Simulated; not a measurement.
# CH4BSi with multiplicity 2: molecular dynamics, part 2 of 2

Aim: follow the molecule's vibrations and see whether its bonds hold. The start is relaxed first. Runs: 53 steps of 0.25 fs under a Nosé-Hoover thermostat at 1000 K; 100 steps of 1 fs under a Langevin thermostat, set from 700 K to 2100 K by a schedule; 40 steps of 2.5 fs under a Langevin thermostat at 1500 K. SMILES of the start: [CH]=B[SiH3].

UKS r2SCANh-D4/def2-SVP.

### 8 Frames and traces

One step in 4; energies are changes from step 0:

| time (fs) | T (K) | potential energy change (meV/atom) |
| --- | --- | --- |
| 0.0 | 600 | 0.0 |
| 4.0 | 524 | 10.4 |
| 8.0 | 590 | 14.0 |
| 12.0 | 424 | 19.2 |
| 16.0 | 498 | 17.6 |
| 20.0 | 638 | 17.1 |
| 24.0 | 605 | 19.6 |
| 28.0 | 413 | 23.5 |
| 32.0 | 447 | 22.9 |
| 36.0 | 590 | 19.9 |
| 40.0 | 607 | 20.7 |
| 44.0 | 583 | 21.3 |
| 48.0 | 501 | 27.2 |
| 52.0 | 597 | 36.7 |
| 56.0 | 845 | 23.0 |
| 60.0 | 744 | 38.3 |
| 64.0 | 698 | 57.8 |
| 68.0 | 769 | 64.5 |
| 72.0 | 818 | 56.8 |
| 76.0 | 836 | 61.0 |
| 80.0 | 821 | 93.6 |
| 84.0 | 1022 | 95.5 |
| 88.0 | 1278 | 73.5 |
| 92.0 | 1420 | 75.4 |
| 96.0 | 1434 | 98.5 |
| 100.0 | 984 | 93.3 |

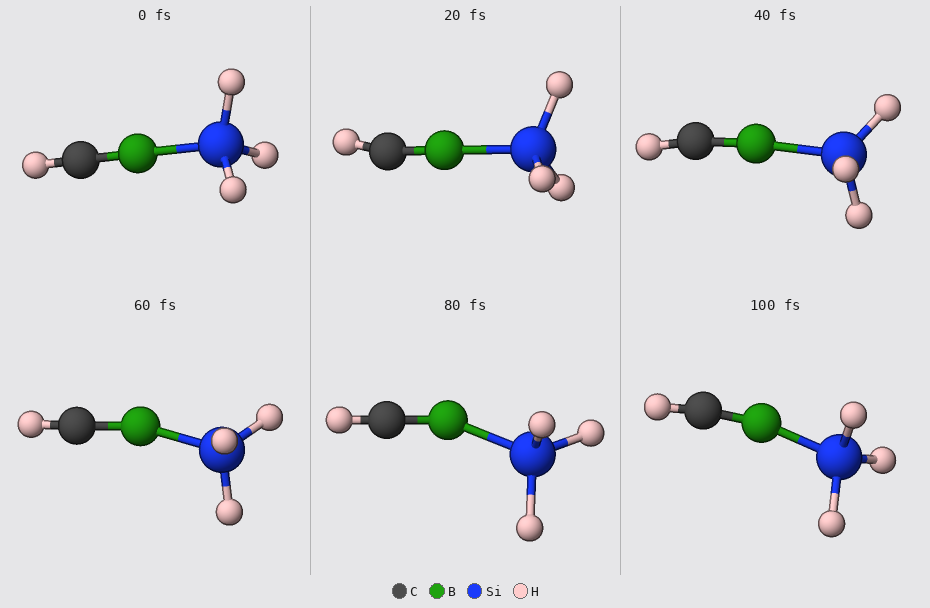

The system at six times, viewed from a chosen angle. Sticks join atoms within a bonding distance in each frame.

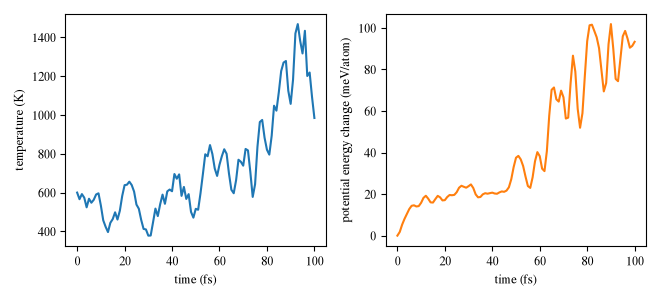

Traces against time; each panel has its own scale.

### 9 Snapshots as a file

Positions (Å) and forces (eV/Å):

```xyz
7
time_fs=12.0 T=424 dE=0.1343
C    -1.591   -1.481    0.047    0.326    0.481    0.107
B    -0.551   -0.603    0.120    0.519    0.403   -0.211
Si    0.874    0.790   -0.016   -0.765   -0.682   -0.967
H    -2.538   -1.950   -0.018   -0.689   -0.658   -0.036
H     0.906    1.230   -1.459   -0.107   -0.041    0.208
H     0.435    1.928    0.786    0.185    0.483    0.471
H     2.200    0.228    0.231    0.531    0.014    0.427
7
time_fs=25.0 T=538 dE=0.1464
C    -1.627   -1.448    0.165   -0.026    0.233    0.587
B    -0.536   -0.597    0.209   -0.288    0.318   -0.335
Si    0.906    0.792   -0.102   -0.059   -1.170    0.209
H    -2.557   -2.012    0.326    0.635    0.189   -0.294
H     0.985    0.762   -1.597    0.277    0.040    0.059
H     0.627    2.177    0.309   -0.268    0.242    0.173
H     2.182    0.361    0.597   -0.270    0.146   -0.398
7
time_fs=38.0 T=606 dE=0.1413
C    -1.657   -1.387    0.314    0.738    0.164   -0.031
B    -0.565   -0.518    0.224   -0.861   -0.198   -0.098
Si    0.961    0.751   -0.166    0.124   -1.450   -0.369
H    -2.405   -2.197    0.365    0.505    0.690   -0.004
H     1.340    0.349   -1.592   -0.148    0.297    0.454
H     0.701    2.208   -0.120   -0.060    0.077    0.159
H     2.136    0.297    0.678   -0.297    0.419   -0.110
7
time_fs=50.0 T=516 dE=0.2625
C    -1.579   -1.345    0.497   -0.408   -0.391   -0.265
B    -0.647   -0.414    0.214    1.309    1.198   -0.164
Si    0.943    0.694   -0.251    0.717   -0.762   -0.227
H    -2.326   -2.092    0.408   -0.664   -0.588    0.305
H     1.599   -0.050   -1.474   -0.720    0.902    0.568
H     0.690    2.193   -0.361    0.150   -0.660   -0.203
H     2.040    0.428    0.760   -0.385    0.301   -0.014
7
time_fs=62.0 T=823 dE=0.2174
C    -1.467   -1.346    0.664    0.099    1.112   -0.770
B    -0.733   -0.264    0.159   -0.523   -1.637    0.763
Si    0.933    0.647   -0.307   -0.288    0.957   -0.489
H    -2.283   -2.045    0.834    0.207    0.057    0.143
H     1.543   -0.042   -1.469    0.168   -0.301   -0.001
H     0.673    2.048   -0.850    0.236   -0.359    0.478
H     1.804    0.599    0.904    0.102    0.171   -0.123
7
time_fs=75.0 T=643 dE=0.5523
C    -1.412   -1.285    0.787   -1.665   -1.114    0.733
B    -0.842   -0.170    0.209    1.602   -0.005   -0.441
Si    0.943    0.692   -0.403   -2.560    1.741    2.445
H    -2.108   -2.068    1.244    1.260    1.366   -0.778
H     1.714   -0.123   -1.179    1.564   -1.970   -1.651
H     0.909    2.028   -1.040   -0.253    0.147   -0.193
H     1.602    0.948    0.924    0.052   -0.165   -0.114
7
time_fs=88.0 T=1278 dE=0.5142
C    -1.415   -1.106    1.025    0.085   -0.223   -0.642
B    -0.738   -0.133    0.307   -0.337   -0.735    0.393
Si    0.871    0.697   -0.431   -0.931    1.668    2.559
H    -1.893   -2.045    1.343    0.114    0.775    0.060
H     1.750   -0.263   -0.884    1.581   -1.835   -0.997
H     0.941    1.892   -1.224   -0.378    0.730   -0.945
H     1.444    1.250    0.892   -0.134   -0.379   -0.428
7
time_fs=100.0 T=984 dE=0.6530
C    -1.334   -0.952    1.228   -0.035    0.287    0.118
B    -0.612   -0.110    0.509    0.113    0.853   -1.194
Si    0.784    0.706   -0.426    2.548   -0.922    0.918
H    -1.844   -1.690    1.700   -1.673   -2.103    1.561
H     1.805   -0.431   -0.829   -0.758    0.993    0.271
H     0.635    1.581   -1.558   -0.212    0.815   -0.534
H     1.319    1.302    0.929    0.017    0.077   -1.139
```

On run 2: Under a schedule from 700 to 2100 K over 100 fs, the atoms average 1270 K over the last tenth of the run. Such a rate, of order 10^16 K/s, is far beyond any furnace or quench, and the atoms lag the set-point. The bonding pattern survives the run.

### 10 Run 3

40 steps of 2.5 fs under a Langevin thermostat at 1500 K, from the relaxed start.

input.yaml

```yaml
crystal:
  periodic: [false, false, false]
  atoms:
    - { symbol: C, position_ang: [-1.547832, -1.522776, -0.070421] }
    - { symbol: B, position_ang: [-0.567327, -0.571407, -0.001662] }
    - { symbol: Si, position_ang: [0.838182, 0.814439, 0.054211] }
    - { symbol: H, position_ang: [-2.322266, -2.273886, -0.122898] }
    - { symbol: H, position_ang: [0.755048, 1.60055, -1.212865] }
    - { symbol: H, position_ang: [0.646521, 1.744465, 1.204179] }
    - { symbol: H, position_ang: [2.197683, 0.208615, 0.149455] }
magnetization:
  spin_polarized: true
  initial_magnetization: 1
basis:
  gaussian: { orbitals: def2-SVP }
hamiltonian:
  xc: r2scanh
  dispersion: d4
md:
  timestep: 2.5
  n_steps: 40
  ensemble: nvt_langevin
  temperature: 1500.0
  initial_velocities: maxwell_boltzmann
  seed: 322369
  friction: 0.005
```

The run is started by

```
> dft run input.yaml --threads 2 --pin off --max-ram 3072MiB --backend cpu --events-out ev --progress --plain --runs-dir out
```

What it wrote, cut to the lines that bear on the results:

```text
Warning: RAYON_NUM_THREADS=2 ignored (pool sized by the plan → 2); use --threads N
[...]
Functional definition: r2SCANh
[...]
723 factors; integrals over basis functions are off by at most 2.2e-4 eV
[...]
mean field -9646.43704791 eV, -354.5000229210 hartree, gradient 3.5e-6 eV, S^2 0.756645; 2 other end points of the search recorded, 0 dependent functions left out
[...]
reference -9646.43705765 eV, -354.5000232788 hartree; 15, 14 occupied and 51, 52 virtual orbitals, 723 factors
md step     0: t =     0.00 fs  T =  1285.7 K  F+E_penalty+E_count = -9646.46525341 eV  E_kin = 1.163340 eV  (157 SCF iters)
[...]
md step    10: t =    25.00 fs  T =   838.0 K  F+E_penalty+E_count = -9645.75226253 eV  E_kin = 0.758267 eV  (117 SCF iters, 5 dispersion substeps)
[...]
md step    20: t =    50.00 fs  T =  1135.7 K  F+E_penalty+E_count = -9646.20665519 eV  E_kin = 1.027632 eV  (86 SCF iters, 5 dispersion substeps)
[...]
md step    39: t =    97.50 fs  T =   822.9 K  F+E_penalty+E_count = -9645.74872515 eV  E_kin = 0.744536 eV  (115 SCF iters, 5 dispersion substeps)
[...]
md step    40: t =   100.00 fs  T =  1184.5 K  F+E_penalty+E_count = -9645.97529101 eV  E_kin = 1.071798 eV  (91 SCF iters, 5 dispersion substeps)
Total energy: -9645.97530087 eV, -354.4830540301 hartree
Atom 0 at    -1.278045    -0.878725     1.541082 Å, force     0.990501     0.737918    -1.235877 eV/Å
Atom 1 at    -0.685187    -0.002054     0.615234 Å, force    -0.315468    -0.846790     0.838714 eV/Å
Atom 2 at     0.591793     0.994376    -0.569513 Å, force     1.663543    -0.679062    -0.187878 eV/Å
Atom 3 at    -1.487033    -1.754078     2.156914 Å, force    -0.212187     0.411315    -0.062967 eV/Å
Atom 4 at     0.994276     0.181056    -1.912454 Å, force    -0.687941     1.019119     1.380499 eV/Å
Atom 5 at     0.506098     2.478665    -0.732686 Å, force    -0.608893    -0.172419    -0.374942 eV/Å
Atom 6 at     1.924448     1.058234     0.249562 Å, force    -0.829555    -0.470081    -0.357549 eV/Å
Dipole moment:    -0.072370    -0.088294    -0.029477 e Å
```

Wall time 9.8 min (2 threads of Arm Neoverse N1, shared host); peak memory 0.2 GiB.

### 11 The trajectory

The trajectory, every 2 steps (energies from step 0):

| time (fs) | T (K) | potential energy change (meV/atom) |
| --- | --- | --- |
| 0.0 | 1286 | 0.0 |
| 5.0 | 1182 | 20.1 |
| 10.0 | 585 | 120.4 |
| 15.0 | 1093 | 36.3 |
| 20.0 | 1168 | 36.1 |
| 25.0 | 838 | 101.9 |
| 30.0 | 1184 | 36.8 |
| 35.0 | 1160 | 35.5 |
| 40.0 | 633 | 114.2 |
| 45.0 | 843 | 64.7 |
| 50.0 | 1136 | 36.9 |
| 55.0 | 770 | 105.8 |
| 60.0 | 986 | 59.0 |
| 65.0 | 1147 | 25.5 |
| 70.0 | 875 | 71.9 |
| 75.0 | 925 | 67.9 |
| 80.0 | 986 | 75.2 |
| 85.0 | 781 | 87.7 |
| 90.0 | 1061 | 66.4 |
| 95.0 | 935 | 81.2 |
| 100.0 | 1185 | 70.0 |

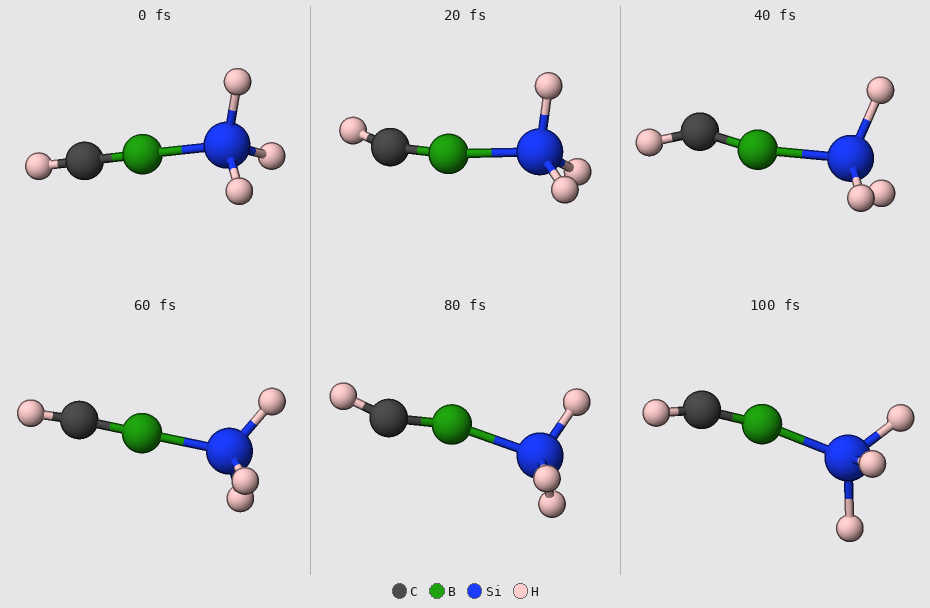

The system at six times, viewed from a chosen angle. Sticks join atoms within a bonding distance in each frame.

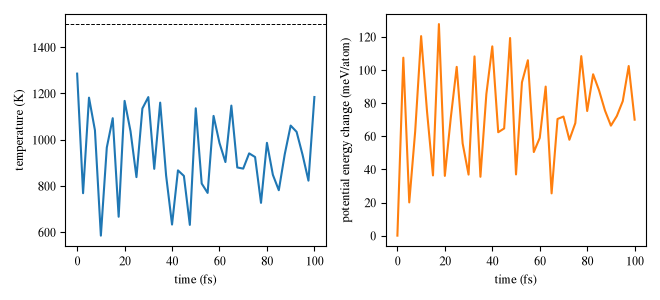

Time series of the run, each on its own scale. The dashed line is the set temperature.

### 12 Positions and forces

Extended XYZ, with forces in eV/Å:

```xyz
7
time_fs=12.5 T=966 dE=0.5234
C    -1.614   -1.453    0.137   -0.920    0.306   -0.298
B    -0.526   -0.611    0.060   -0.018   -0.053    0.010
Si    0.848    0.819   -0.053   -0.249    1.425   -1.421
H    -2.671   -1.786    0.050    1.105   -0.034    0.218
H     0.668    1.583   -1.546    0.229   -1.073    1.958
H     0.354    1.905    0.986    0.749   -0.932   -0.716
H     2.325    0.372    0.003   -0.896    0.361    0.249
7
time_fs=25.0 T=838 dE=0.7130
C    -1.710   -1.312    0.324    0.855    0.602   -0.063
B    -0.541   -0.606    0.203    0.543    0.650   -0.485
Si    0.842    0.839   -0.184    0.612    1.201   -0.493
H    -2.675   -1.746    0.388   -0.671   -0.532    0.131
H     0.779    1.434   -1.797   -0.110   -0.859    2.425
H     0.458    1.967    0.909    0.309   -1.000   -1.300
H     2.396    0.590    0.070   -1.537   -0.061   -0.214
7
time_fs=37.5 T=845 dE=0.5980
C    -1.790   -1.158    0.548    1.381   -0.644   -0.175
B    -0.548   -0.533    0.290   -1.134    0.307   -0.121
Si    0.825    0.859   -0.271   -0.169    0.533   -0.513
H    -2.359   -2.096    0.713    0.140    0.935   -0.052
H     0.620    1.184   -1.885    0.437   -0.534    2.038
H     0.484    2.210    0.491    0.430   -1.202   -0.641
H     2.256    0.337    0.128   -1.086    0.604   -0.537
7
time_fs=50.0 T=1136 dE=0.2586
C    -1.689   -1.119    0.728    0.379   -0.873    0.229
B    -0.577   -0.418    0.325   -0.230    0.583   -0.227
Si    0.764    0.865   -0.339    1.108   -0.782   -0.501
H    -2.144   -2.050    1.063   -0.341    0.371   -0.049
H     0.860    0.805   -1.842   -0.496    0.216    0.141
H     0.602    2.250    0.162    0.026    0.072    0.030
H     2.154    0.283   -0.081   -0.446    0.412    0.377
7
time_fs=62.5 T=903 dE=0.6297
C    -1.535   -1.127    0.917   -0.662   -0.593    0.391
B    -0.654   -0.275    0.340    0.337    0.425    0.193
Si    0.714    0.887   -0.429   -0.147    0.457    4.343
H    -2.232   -1.795    1.411    0.097    0.091   -0.125
H     0.661    0.608   -1.698   -0.228   -0.746   -5.322
H     0.709    2.288   -0.091   -0.549    1.060    0.036
H     2.040    0.561    0.005    1.152   -0.693    0.484
7
time_fs=75.0 T=925 dE=0.4756
C    -1.401   -1.130    1.140    0.803    1.974   -1.340
B    -0.739   -0.129    0.380   -0.628   -1.819    1.190
Si    0.706    0.918   -0.503   -2.958    0.009   -0.432
H    -2.183   -1.595    1.712   -0.112   -0.317    0.170
H     0.565    0.705   -1.932    0.358   -0.473   -0.806
H     0.288    2.302   -0.416    0.243    0.997    0.402
H     1.857    0.504    0.140    2.294   -0.372    0.817
7
time_fs=87.5 T=937 dE=0.5285
C    -1.302   -1.040    1.335   -1.388   -1.018    1.187
B    -0.802   -0.086    0.531    2.349    1.518   -2.075
Si    0.672    0.941   -0.565   -3.250   -0.163   -1.670
H    -1.965   -1.585    1.998    0.220   -0.116   -0.028
H     0.909    0.524   -2.074   -0.502    0.223    1.297
H     0.331    2.395   -0.513    0.107   -0.007   -0.128
H     1.865    0.724    0.071    2.465   -0.436    1.416
7
time_fs=100.0 T=1185 dE=0.4900
C    -1.278   -0.879    1.541    0.991    0.738   -1.236
B    -0.685   -0.002    0.615   -0.316   -0.847    0.839
Si    0.592    0.994   -0.570    1.663   -0.679   -0.188
H    -1.487   -1.754    2.157   -0.212    0.411   -0.063
H     0.994    0.181   -1.913   -0.688    1.019    1.381
H     0.506    2.479   -0.733   -0.609   -0.172   -0.375
H     1.924    1.058    0.250   -0.830   -0.470   -0.357
```

Reading of run 3. Against a set 1500 K the second half averages 942 K with a spread of 128 K; 74 meV/atom has gone into potential energy, and a thermostat that acts over some 200 fs has not made it up in 100 fs. A step of 2.5 fs is long for atoms as light as 1 u, and this run prints no conserved energy by which to check it. The bonds all hold.

### 13 What came out

The summary covers parts 1 to 2.

| quantity | value |
| --- | --- |
| relaxation of the start | 5 moves, 0.068 eV lower |
| run 1: length | 53 steps of 0.25 fs |
| run 1: temperature, first and last step | 1000 and 312 K |
| run 1: temperature, second half | mean 407 K, from 200 to 682 K |
| run 1: potential energy, second half | +55 meV/atom from this run's first step |
| run 1: largest change of the conserved energy | 0.10 meV/atom |
| run 1: bonds formed or broken | 0 |
| run 2: length | 100 steps of 1 fs |
| run 2: temperature, first and last step | 600 and 984 K |
| run 2: temperature, second half | mean 912 K, from 512 to 1468 K |
| run 2: potential energy, second half | +67 meV/atom from this run's first step |
| run 2: bonds formed or broken | 0 |
| run 3: length | 40 steps of 2.5 fs |
| run 3: temperature, first and last step | 1286 and 1185 K |
| run 3: temperature, second half | mean 942 K, from 727 to 1185 K |
| run 3: potential energy, second half | +74 meV/atom from this run's first step |
| run 3: bonds formed or broken | 0 |

In words: Mean temperatures of the second halves: 407 K, 912 K, 942 K. No bond formed or broke in any run. Averages from a run of 100 fs with 7 atoms are rough. The nuclei move classically, without zero-point motion, which matters most for hydrogen.
